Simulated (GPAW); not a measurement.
Consider zinc-blende (GaAs)1-x(GaP)x, x = 0.5.

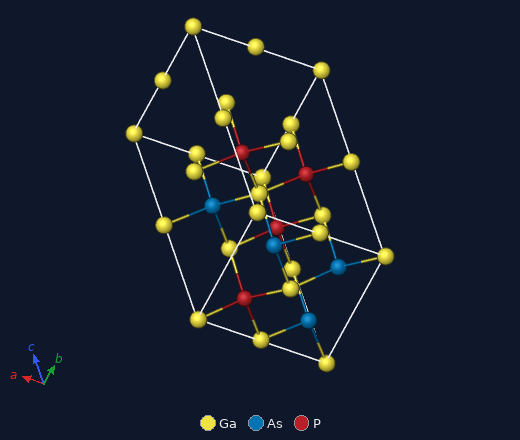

The structure (gallium yellow, arsenic blue, phosphorus red). Bonds to atoms that aren't drawn are left out. Some periodic images of atoms are drawn too.

```xyz
16
Lattice="0.0000 5.5520 5.5520 5.5520 0.0000 5.5520 5.5520 5.5520 0.0000" Properties=species:S:1:pos:R:3 pbc="T T T"
Ga    5.5568   11.0508    5.5566
As    1.3948    1.3924    1.3854
Ga    8.3414    2.8271    5.5487
P     4.1729    4.1593    1.3924
Ga    8.3033    5.5253    2.8020
As    4.1718    1.3826    4.1670
Ga    5.5814    8.3526    8.3133
P     6.9408    4.1663    4.1734
Ga    0.0360    2.8066    2.8094
P     1.4030    4.1701    4.1689
Ga    8.3084    5.5283    8.2922
As    4.1653    6.9374    4.1567
Ga    8.2779    8.3135    5.5528
As    4.1622    4.1553    6.9411
Ga    5.5935    5.5526    5.5566
P     6.9336    6.9383    6.9446
```

Absorber: atom 1, with 2 P at 2.37 Å and 2 As at 2.43 Å (distorted tetrahedral). Method: GPAW, PBE, excited-electron core hole (neutral cell), 16-atom cell with 7.9 Å between holes, 4×4×4 k points, dipole transitions, Gaussian full width 1.82 eV up to 4 eV, rising linearly to 3.5 eV at 25 eV.

**Question.** Where do the maxima of the Ga K edge fall?

Main maxima up to 26 eV above the zero (height): 4.0 eV (1.78), 11.8 eV (1.14) and 18.2 eV (0.83). A K edge sees empty p states on the absorber. 

The Ga K spectrum (energy from the bottom of the conduction band, which holds the excited electron; intensity scaled to a mean of 1 over the first 20 eV):

```
E (eV)  intensity
  -2.0       0.00
  -0.5       0.04
   1.0       0.50
   2.5       1.22
   4.0       1.78
   5.5       1.23
   7.0       0.97
   8.5       0.92
  10.0       0.97
  11.5       1.13
  13.0       1.07
  14.5       0.93
  16.0       0.78
  17.5       0.82
  19.0       0.81
  20.5       0.79
  22.0       0.77
  23.5       0.72
  25.0       0.73
  26.5       0.79
```

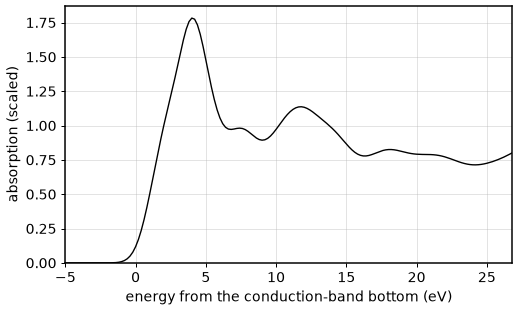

The Ga K edge.

The script folds with a Gaussian, whereas the core hole's own line is a Lorentzian, so the onset is too steep and the first peak too high.

What the underlying runs cost (GPAW, PBE, Ga2AsP, 16 atoms, k-mesh 3×3×3, cutoff 400 eV), all on 4 MPI ranks of Arm Neoverse V2, shared host:

| run | spectrum's k-mesh | empty bands | core hole | wall time |
| --- | --- | --- | --- | --- |
| SCF | – | – | – | 32 s |
| core-level spectrum | 4×4×4 | 175 | XCH | 4.6 min |

[Banner, clock and machine lines of the logs are left out without a mark of their own.]

[Logs are printed without paths, hosts, clocks, repeated set-up lines and the standing remarks that a program may print on its own settings, such as how far it seeks lower states.]

[Hosts, paths, dates, database ids (printed as entryN), source tags and the programs' standing remarks are cut or masked in the printed files.]

[Lists of maxima count a maximum above −3 eV only where it reaches 4 % of the highest in the window and stands out from its surroundings by 2 % of it (1.5 % where it reaches 55 %); shoulders and weaker maxima are passed over, and of the rest the first, up to two pre-edge ones and the few strongest are named.]
